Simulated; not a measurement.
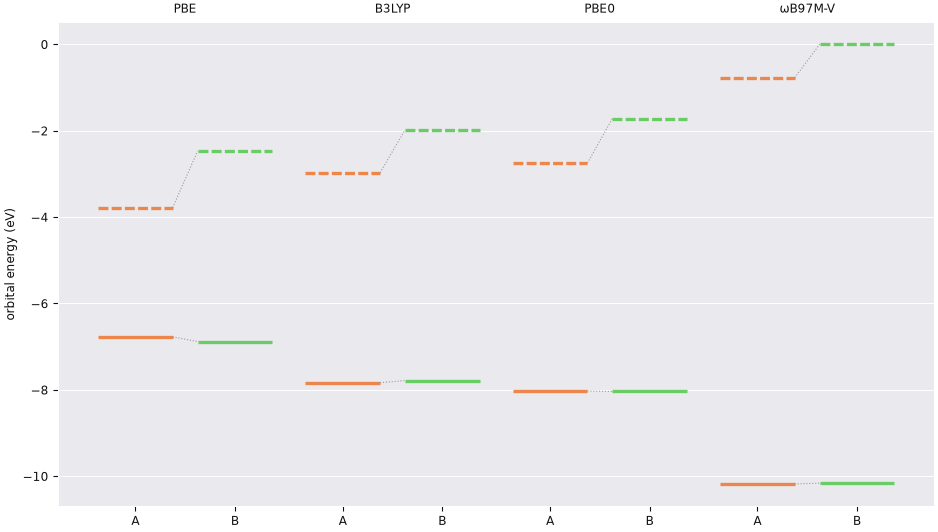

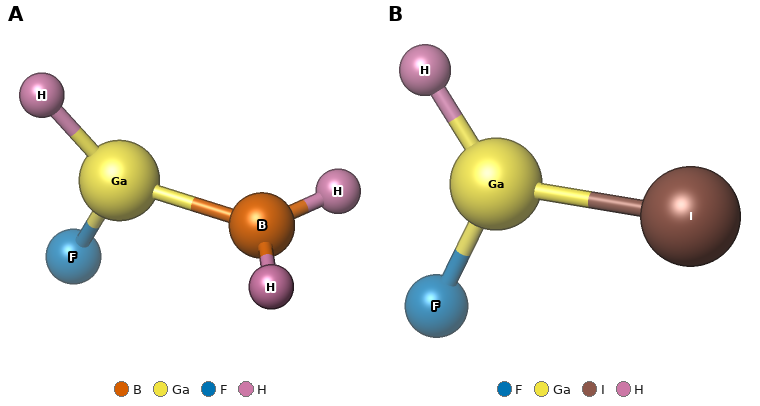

One change: A, GaBH₃F (SMILES [BH2][GaH][F]), becomes B, GaHIF (SMILES [F][GaH][I]). BH₂ on Ga is replaced by I. HOMO (solid) and LUMO (dashed) computed in def2-TZVPP at PBE0-D4/def2-TZVP geometries, both minima by their frequencies, gas phase. Empty levels above zero depend strongly on the basis.

Question: What does the change do to HOMO and LUMO?

Answer: PBE: the HOMO falls by 0.11 eV, the LUMO rises by 1.30 eV, and the separation goes from 2.99 to 4.41 eV. B3LYP: the HOMO rises by 0.05 eV, the LUMO rises by 0.99 eV, and the separation goes from 4.86 to 5.80 eV. PBE0: the HOMO hardly moves, the LUMO rises by 1.03 eV, and the separation goes from 5.28 to 6.32 eV. ωB97M-V: the HOMO rises by 0.02 eV, the LUMO rises by 0.77 eV, and the separation goes from 9.41 to 10.16 eV.

Question: Do the functionals agree on the effect?

Answer: Not on every direction; the HOMO shift lies between −0.11 and 0.05 eV and the LUMO shift between 0.77 and 1.30 eV, while the separations themselves differ by up to 6.4 eV between functionals.

Caveats: core potentials past krypton; spin-orbit coupling is left out, and with I it can shift these values.
